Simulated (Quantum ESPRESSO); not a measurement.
# Rh(111) under a row of overlayers, part 7 of 9

Wanted: work-function changes of Rh(111) along a row of adsorbates.

Quantum ESPRESSO 7.5; plane-wave DFT, PBE, GBRV ultrasoft pseudopotentials.

So far. Step 8 (Projected density of states, C overlayer): The atomic orbitals miss 0.1 % of the occupied states; for empty states the projections can miss much more. Step 9 (Relaxing the ions, N overlayer): The relaxation lowers the energy by 92 meV an atom. On the free atoms the largest force ends at 0.020 eV/Å.

### 10. SCF with pw.x, N overlayer

N.esm.in

```
&control
  prefix = 'N.esm'
  outdir = './out'
  pseudo_dir = './pseudo'
  calculation = 'scf'
  tprnfor = .true.
/
&system
  ibrav = 0
  nat = 6
  ntyp = 2
  ecutwfc = 40
  ecutrho = 200
  occupations = 'smearing'
  smearing = 'mv'
  degauss = 0.02
  assume_isolated = 'esm'
  esm_bc = 'bc1'
/
&electrons
  conv_thr = 1e-07
  mixing_beta = 0.4
  electron_maxstep = 120
  mixing_mode = 'local-TF'
/
ATOMIC_SPECIES
  Rh  102.9055  rh_pbe_v1.4.uspp.F.UPF
  N   14.0070  n_pbe_v1.2.uspp.F.UPF
CELL_PARAMETERS angstrom
  2.68700576850888 0.00000000000000 0.00000000000000
  1.34350288425444 2.32701525564402 0.00000000000000
  0.00000000000000 0.00000000000000 27.77572409168231
ATOMIC_POSITIONS crystal
  Rh  0.666666666700 0.666666666700 -0.183608592050
  Rh  0.000000000000 0.000000000000 -0.104621235450
  Rh  0.333333333300 0.333333333300 -0.025633878850
  Rh  0.666666666700 0.666666666700 0.053974381750
  Rh  0.000000000000 0.000000000000 0.139874483750
  N   0.333333333300 0.333333333300 0.183608592050
K_POINTS automatic
  12 12 1 0 0 0
```

Command:

```sh
$ OMP_NUM_THREADS=1 mpirun -n 4 pw.x -nk 4 -in N.esm.in > N.esm.out
```

The log of the run:

```text
[banner, memory and clock lines left out]
Program PWSCF v.7.5 starts
[citation notice left out]

[...]
Message from routine setup:
[...]
bravais-lattice index     =            0
     lattice parameter (alat)  =       5.0777  a.u.
     unit-cell volume          =    1172.0060 (a.u.)^3
     number of atoms/cell      =            6
     number of atomic types    =            2
     number of electrons       =        80.00
     number of Kohn-Sham states=           48
     kinetic-energy cutoff     =      40.0000  Ry
     charge density cutoff     =     200.0000  Ry
     scf convergence threshold =      1.0E-07
     mixing beta               =       0.4000
     number of iterations used =            8  local-TF  mixing
     Exchange-correlation= SLA  PW   PBE  PBE
                           (   1   4   3   4   0   0   0)

     Effective Screening Medium Method
     Boundary Conditions: Vacuum-Slab-Vacuum
     total charge in unit cell        =   0.0000
     grid points for fit at edges     =        4

[...]
PseudoPot. # 1 for Rh read from file:
     ./pseudo/rh_pbe_v1.4.uspp.F.UPF
     Pseudo is Ultrasoft + core correction, Zval = 15.0
     Generated by new atomic code, or converted to UPF format
     Using radial grid of  969 points,  7 beta functions with:
                l(1) =   0
                l(2) =   0
                l(3) =   1
                l(4) =   1
                l(5) =   2
                l(6) =   2
                l(7) =   2
     Q(r) pseudized with  8 coefficients,  rinner =    1.200   1.200   1.200
                                                       1.200   1.200

     PseudoPot. # 2 for N  read from file:
     ./pseudo/n_pbe_v1.2.uspp.F.UPF
     Pseudo is Ultrasoft + core correction, Zval =  5.0
     Generated by new atomic code, or converted to UPF format
     Using radial grid of  729 points,  4 beta functions with:
                l(1) =   0
                l(2) =   0
                l(3) =   1
                l(4) =   1
     Q(r) pseudized with  8 coefficients,  rinner =    0.900   0.900   0.900

     atomic species   valence    mass     pseudopotential
     Rh               15.00   102.90550     Rh( 1.00)
     N                 5.00    14.00700     N ( 1.00)

      6 Sym. Ops. (no inversion) found

[...]
number of k points=    19  Marzari-Vanderbilt smearing, width (Ry)=  0.0200
[...]
Dense  grid:    56109 G-vectors     FFT dimensions: (  24,  24, 240)

     Smooth grid:    39961 G-vectors     FFT dimensions: (  24,  24, 216)

     Initial potential from superposition of free atoms

     starting charge      77.4995, renormalised to      80.0000

     negative rho (up, down):  2.926E-01 0.000E+00
     Starting wfcs are   64 randomized atomic wfcs

     per-process dynamical memory:    72.0 Mb

     Self-consistent Calculation

     iteration #  1     ecut=    40.00 Ry     beta= 0.40
     Davidson diagonalization with overlap
     c_bands:  3 eigenvalues not converged
     c_bands:  5 eigenvalues not converged
     c_bands:  4 eigenvalues not converged
     c_bands:  2 eigenvalues not converged
     ethr =  1.00E-02,  avg # of iterations = 12.5

     negative rho (up, down):  3.576E-01 0.000E+00

     total energy              =    -863.36732745 Ry
     estimated scf accuracy    <     717.30365463 Ry

     iteration #  2     ecut=    40.00 Ry     beta= 0.40
[...]
negative rho (up, down):  3.432E-01 0.000E+00

[...]
total energy              =    -872.04469575 Ry
     estimated scf accuracy    <      64.43368905 Ry

     iteration #  3     ecut=    40.00 Ry     beta= 0.40
[...]
negative rho (up, down):  3.341E-01 0.000E+00

[...]
total energy              =    -872.69528740 Ry
     estimated scf accuracy    <      19.35455066 Ry

     iteration #  4     ecut=    40.00 Ry     beta= 0.40
[...]
c_bands:  4 eigenvalues not converged
     c_bands:  1 eigenvalues not converged
[...]
negative rho (up, down):  3.224E-01 0.000E+00

[...]
total energy              =    -875.50205847 Ry
     estimated scf accuracy    <       3.96357846 Ry

     iteration #  5     ecut=    40.00 Ry     beta= 0.40
[...]
negative rho (up, down):  3.232E-01 0.000E+00

[...]
total energy              =    -876.15280892 Ry
     estimated scf accuracy    <       7.86789416 Ry

     iteration #  6     ecut=    40.00 Ry     beta= 0.40
[...]
negative rho (up, down):  3.254E-01 0.000E+00

[...]
total energy              =    -875.08117473 Ry
     estimated scf accuracy    <       7.17358109 Ry

[...]
iteration # 65     ecut=    40.00 Ry     beta= 0.40
[...]
negative rho (up, down):  3.034E-01 0.000E+00

[...]
total energy              =    -875.94183091 Ry
     estimated scf accuracy    <       0.00000081 Ry

     iteration # 66     ecut=    40.00 Ry     beta= 0.40
[...]
negative rho (up, down):  3.034E-01 0.000E+00

[...]
total energy              =    -875.94181260 Ry
     estimated scf accuracy    <       0.00000019 Ry

     iteration # 67     ecut=    40.00 Ry     beta= 0.40
[...]
negative rho (up, down):  3.034E-01 0.000E+00

[...]
total energy              =    -875.94181974 Ry
     estimated scf accuracy    <       0.00000014 Ry

     iteration # 68     ecut=    40.00 Ry     beta= 0.40
[...]
negative rho (up, down):  3.034E-01 0.000E+00

[...]
End of self-consistent calculation

          k = 0.0000 0.0000 0.0000 (  4977 PWs)   bands (ev):

   -53.8330 -53.5098 -53.5098 -53.3420 -53.0114 -52.8057 -52.8057 -52.7466
   -52.7466 -52.6060 -52.5057 -52.5057 -52.4505 -52.3788 -52.3788 -21.8950
   -13.8520 -13.1443 -12.7681 -12.3008 -11.9850 -11.1699 -11.1699  -9.8604
    -9.4777  -9.3304  -9.3304  -9.2069  -9.2069  -9.0873  -8.9906  -8.9906
    -8.7405  -8.7405  -8.2559  -8.2559  -7.5562  -7.3138  -7.3138  -7.0622
    -7.0622  -6.4886  -6.4223  -6.4223  -5.9025  -5.9025  -5.5729  -3.4748

          k = 0.0000 0.0962 0.0000 (  4925 PWs)   bands (ev):

   -53.8262 -53.5512 -53.5194 -53.3307 -53.0145 -52.8390 -52.8163 -52.7880
   -52.7547 -52.6015 -52.5424 -52.5145 -52.4480 -52.4152 -52.3877 -21.8061
   -13.6159 -12.9549 -12.5629 -12.0975 -11.7647 -11.4035 -11.0502  -9.9462
    -9.6053  -9.4927  -9.3963  -9.1539  -9.0937  -9.0746  -9.0435  -8.8498
    -8.8216  -8.5828  -8.3124  -8.2887  -8.1072  -7.4432  -7.4364  -7.0257
    -7.0105  -6.7659  -6.4397  -6.4154  -5.8881  -5.6300  -4.3748  -3.5927

[...]
the Fermi energy is    -6.3245 ev

!    total energy              =    -875.94179459 Ry
     estimated scf accuracy    <       0.00000008 Ry
     smearing contrib. (-TS)   =       0.00071540 Ry
     internal energy E=F+TS    =    -875.94250999 Ry

     The total energy is F=E-TS. E is the sum of the following terms:
     one-electron contribution =   26508.79984948 Ry
     hartree contribution      =  -13261.95477804 Ry
     xc contribution           =    -154.87988047 Ry
     ewald contribution        =  -13967.90770095 Ry

     convergence has been achieved in  68 iterations

     negative rho (up, down):  3.034E-01 0.000E+00

     Forces acting on atoms (cartesian axes, Ry/au):

     atom    1 type  1   force =     0.00000000    0.00000000    0.00360827
     atom    2 type  1   force =    -0.00000000   -0.00000000   -0.00651176
     atom    3 type  1   force =     0.00000000    0.00000000    0.00368118
     atom    4 type  1   force =     0.00000000    0.00000000   -0.00098345
     atom    5 type  1   force =     0.00000000    0.00000000    0.00098531
     atom    6 type  2   force =     0.00000000    0.00000000   -0.00048154

     Total force =     0.008435     Total SCF correction =     0.002851
     SCF correction compared to forces is large: reduce conv_thr to get better values

[...]
```

Elapsed: 3.5 min, on 4 MPI ranks of Arm Neoverse V1, shared host; peak memory 0.66 GiB.

Read from the output:

- free energy: -11917.7953 eV
- Fermi energy: -6.324 eV
- vacuum line at the lower end of the cell, over the Fermi level: 5.183 eV
- vacuum line at the upper end of the cell, over the Fermi level: 7.466 eV

The potential energy, planar mean oscillates, so the rows of the table below give means over windows of 2.2 Å about each position, cut where the curve ends. Its maxima inside the range that stand out by 2 % of the span (Å: eV): -4.0: -0.655, -1.9: -0.875, 0.3: -0.630, 2.7: 0.595, 4.6: -9.77. Its minima: -5.1: -18.9, -2.9: -19.2, -0.7: -19.2, 1.5: -19.0, 3.9: -19.9, 5.0: -12.1.

Electrostatic potential energy of an electron; zero at the Fermi level. Potential energy, planar mean against z; means over each step:

| z (Å) | potential energy, planar mean (eV) |
| --- | --- |
| -12.79 | 5.18 |
| -10.59 | 5.18 |
| -8.39 | 5.15 |
| -6.19 | -2.67 |
| -3.99 | -9.85 |
| -1.79 | -10.0 |
| 0.41 | -9.72 |
| 2.61 | -8.22 |
| 4.81 | -9.90 |
| 7.01 | 7.21 |
| 9.21 | 7.47 |
| 11.41 | 7.47 |
| 13.61 | 7.47 |

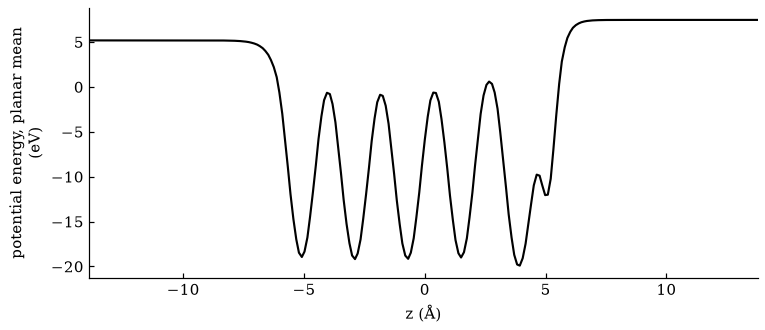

Potential energy, planar mean, plotted against z.

The covered face stands at 7.47 eV against 5.17 eV when clean.

Inside the slab this potential holds the local part of the pseudopotentials, which can be repulsive at the nuclei; only its value in the vacuum has a meaning of its own.

### 11. Projections on atomic orbitals, N overlayer

N.pdos.in

```
&projwfc
  prefix = 'N.esm'
  outdir = './out'
  filpdos = 'N.pdos'
  Emin = -14.325
  Emax = -2.324
  DeltaE = 0.1
  ngauss = 0
  degauss = 0.01
/
```

Command:

```sh
$ OMP_NUM_THREADS=1 mpirun -n 4 projwfc.x -in N.pdos.in > N.pdos.out
```

The log of the run:

```text
[banner, memory and clock lines left out]
Program PROJWFC v.7.5 starts

          URL

     ./out/N.esm.save/

     IMPORTANT: XC functional enforced from input :
     Exchange-correlation= PBE
                           (   1   4   3   4   0   0   0)
     Any further DFT definition will be discarded
     Please, verify this is what you really want

     negative rho (up, down):  3.034E-01 0.000E+00

     Gaussian broadening (read from input): ngauss,degauss=   0    0.010000

     Calling projwave ....
     one sub-group per band group will be used

     linear algebra parallelized on   4 procs

  Problem Sizes
  natomwfc =           64
  nx       =           32
  nbnd     =           48
  nkstot   =           19
  npwx     =         1329
  nkb      =          123

     Atomic states used for projection
     (read from pseudopotential files):

     state #   1: atom   1 (Rh ), wfc  1 (l=1 m= 1)
     state #   2: atom   1 (Rh ), wfc  1 (l=1 m= 2)
     state #   3: atom   1 (Rh ), wfc  1 (l=1 m= 3)
     state #   4: atom   1 (Rh ), wfc  2 (l=2 m= 1)
     state #   5: atom   1 (Rh ), wfc  2 (l=2 m= 2)
     state #   6: atom   1 (Rh ), wfc  2 (l=2 m= 3)
     state #   7: atom   1 (Rh ), wfc  2 (l=2 m= 4)
     state #   8: atom   1 (Rh ), wfc  2 (l=2 m= 5)
     state #   9: atom   1 (Rh ), wfc  3 (l=0 m= 1)
     state #  10: atom   1 (Rh ), wfc  4 (l=1 m= 1)
     state #  11: atom   1 (Rh ), wfc  4 (l=1 m= 2)
     state #  12: atom   1 (Rh ), wfc  4 (l=1 m= 3)
     state #  13: atom   2 (Rh ), wfc  1 (l=1 m= 1)
     state #  14: atom   2 (Rh ), wfc  1 (l=1 m= 2)
     state #  15: atom   2 (Rh ), wfc  1 (l=1 m= 3)
     state #  16: atom   2 (Rh ), wfc  2 (l=2 m= 1)
     state #  17: atom   2 (Rh ), wfc  2 (l=2 m= 2)
     state #  18: atom   2 (Rh ), wfc  2 (l=2 m= 3)
     state #  19: atom   2 (Rh ), wfc  2 (l=2 m= 4)
     state #  20: atom   2 (Rh ), wfc  2 (l=2 m= 5)
     state #  21: atom   2 (Rh ), wfc  3 (l=0 m= 1)
     state #  22: atom   2 (Rh ), wfc  4 (l=1 m= 1)
     state #  23: atom   2 (Rh ), wfc  4 (l=1 m= 2)
     state #  24: atom   2 (Rh ), wfc  4 (l=1 m= 3)
     state #  25: atom   3 (Rh ), wfc  1 (l=1 m= 1)
     state #  26: atom   3 (Rh ), wfc  1 (l=1 m= 2)
     state #  27: atom   3 (Rh ), wfc  1 (l=1 m= 3)
     state #  28: atom   3 (Rh ), wfc  2 (l=2 m= 1)
     state #  29: atom   3 (Rh ), wfc  2 (l=2 m= 2)
     state #  30: atom   3 (Rh ), wfc  2 (l=2 m= 3)
     state #  31: atom   3 (Rh ), wfc  2 (l=2 m= 4)
     state #  32: atom   3 (Rh ), wfc  2 (l=2 m= 5)
     state #  33: atom   3 (Rh ), wfc  3 (l=0 m= 1)
     state #  34: atom   3 (Rh ), wfc  4 (l=1 m= 1)
     state #  35: atom   3 (Rh ), wfc  4 (l=1 m= 2)
     state #  36: atom   3 (Rh ), wfc  4 (l=1 m= 3)
     state #  37: atom   4 (Rh ), wfc  1 (l=1 m= 1)
     state #  38: atom   4 (Rh ), wfc  1 (l=1 m= 2)
     state #  39: atom   4 (Rh ), wfc  1 (l=1 m= 3)
     state #  40: atom   4 (Rh ), wfc  2 (l=2 m= 1)
     state #  41: atom   4 (Rh ), wfc  2 (l=2 m= 2)
     state #  42: atom   4 (Rh ), wfc  2 (l=2 m= 3)
     state #  43: atom   4 (Rh ), wfc  2 (l=2 m= 4)
     state #  44: atom   4 (Rh ), wfc  2 (l=2 m= 5)
     state #  45: atom   4 (Rh ), wfc  3 (l=0 m= 1)
     state #  46: atom   4 (Rh ), wfc  4 (l=1 m= 1)
     state #  47: atom   4 (Rh ), wfc  4 (l=1 m= 2)
     state #  48: atom   4 (Rh ), wfc  4 (l=1 m= 3)
     state #  49: atom   5 (Rh ), wfc  1 (l=1 m= 1)
     state #  50: atom   5 (Rh ), wfc  1 (l=1 m= 2)
     state #  51: atom   5 (Rh ), wfc  1 (l=1 m= 3)
     state #  52: atom   5 (Rh ), wfc  2 (l=2 m= 1)
     state #  53: atom   5 (Rh ), wfc  2 (l=2 m= 2)
     state #  54: atom   5 (Rh ), wfc  2 (l=2 m= 3)
     state #  55: atom   5 (Rh ), wfc  2 (l=2 m= 4)
     state #  56: atom   5 (Rh ), wfc  2 (l=2 m= 5)
     state #  57: atom   5 (Rh ), wfc  3 (l=0 m= 1)
     state #  58: atom   5 (Rh ), wfc  4 (l=1 m= 1)
     state #  59: atom   5 (Rh ), wfc  4 (l=1 m= 2)
     state #  60: atom   5 (Rh ), wfc  4 (l=1 m= 3)
     state #  61: atom   6 (N  ), wfc  1 (l=0 m= 1)
     state #  62: atom   6 (N  ), wfc  2 (l=1 m= 1)
     state #  63: atom   6 (N  ), wfc  2 (l=1 m= 2)
     state #  64: atom   6 (N  ), wfc  2 (l=1 m= 3)

[... projections of each state ...]
Lowdin Charges:

     Atom #   1: total charge =  14.9765, s =  0.3381,
     Atom #   1: total charge =  14.9765, p =  6.7832, pz=  2.1837, px=  2.2998, py=  2.2998,
     Atom #   1: total charge =  14.9765, d =  7.8552, dz2=  1.5482, dxz=  1.6504, dyz=  1.6504, dx2-y2=  1.5031, dxy=  1.5031,
     Atom #   2: total charge =  14.9947, s =  0.2856,
     Atom #   2: total charge =  14.9947, p =  6.9353, pz=  2.3181, px=  2.3086, py=  2.3086,
     Atom #   2: total charge =  14.9947, d =  7.7738, dz2=  1.5266, dxz=  1.5681, dyz=  1.5681, dx2-y2=  1.5555, dxy=  1.5555,
     Atom #   3: total charge =  14.9832, s =  0.2824,
     Atom #   3: total charge =  14.9832, p =  6.9190, pz=  2.3125, px=  2.3032, py=  2.3032,
     Atom #   3: total charge =  14.9832, d =  7.7818, dz2=  1.4745, dxz=  1.5969, dyz=  1.5969, dx2-y2=  1.5568, dxy=  1.5568,
     Atom #   4: total charge =  15.0400, s =  0.2932,
     Atom #   4: total charge =  15.0400, p =  6.9215, pz=  2.2990, px=  2.3112, py=  2.3112,
     Atom #   4: total charge =  15.0400, d =  7.8253, dz2=  1.5569, dxz=  1.6189, dyz=  1.6189, dx2-y2=  1.5153, dxy=  1.5153,
     Atom #   5: total charge =  14.8977, s =  0.2784,
     Atom #   5: total charge =  14.8977, p =  6.9996, pz=  2.3487, px=  2.3255, py=  2.3255,
     Atom #   5: total charge =  14.8977, d =  7.6197, dz2=  1.5614, dxz=  1.4642, dyz=  1.4642, dx2-y2=  1.5649, dxy=  1.5649,
     Atom #   6: total charge =   5.0102, s =  1.5667,
     Atom #   6: total charge =   5.0102, p =  3.4435, pz=  1.3061, px=  1.0687, py=  1.0687,
     Atom #   6: total charge =   5.0102, d =  0.0000, dz2=  0.0000, dxz=  0.0000, dyz=  0.0000, dx2-y2=  0.0000, dxy=  0.0000,
     Spilling Parameter:   0.0012

Note: The following floating-point exceptions are signalling: IEEE_DIVIDE_BY_ZERO IEEE_UNDERFLOW_FLAG
Note: The following floating-point exceptions are signalling: IEEE_DIVIDE_BY_ZERO IEEE_UNDERFLOW_FLAG
Note: The following floating-point exceptions are signalling: IEEE_DIVIDE_BY_ZERO IEEE_UNDERFLOW_FLAG
Note: The following floating-point exceptions are signalling: IEEE_DIVIDE_BY_ZERO IEEE_UNDERFLOW_FLAG
```

Run time: 1.6 s. Hardware: 4 MPI ranks; peak memory 0.1 GiB.

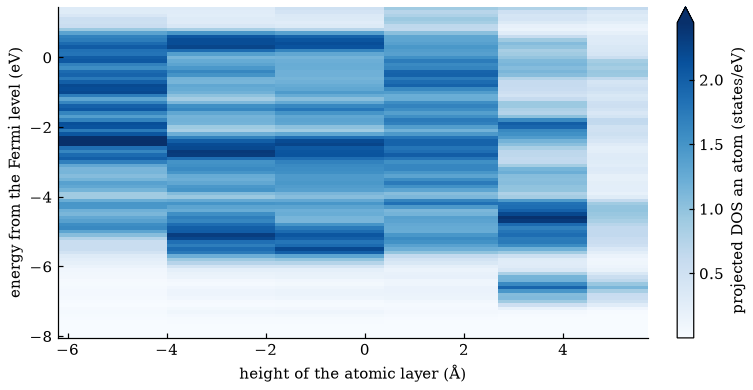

Projected DOS an atom over height of the atomic layer and energy from the Fermi level. Columns are the atomic layers from the bottom up.

The atomic orbitals miss 0.1 % of the occupied states; for empty states the projections can miss much more.

(Continued in part 8 of 9.)

[Logs are printed without paths, hosts, clocks, repeated set-up lines and the standing remarks that a program may print on its own settings, such as how far it seeks lower states.]

[Hosts, paths, dates, database ids (printed as entryN), source tags and the programs' standing remarks are cut or masked in the printed files.]

[Maps of the electrostatic potential energy from the unnamed code leave out the sawtooth potential of an applied field or a dipole correction, so their vacuum need not be flat; planar profiles and work functions include it.]
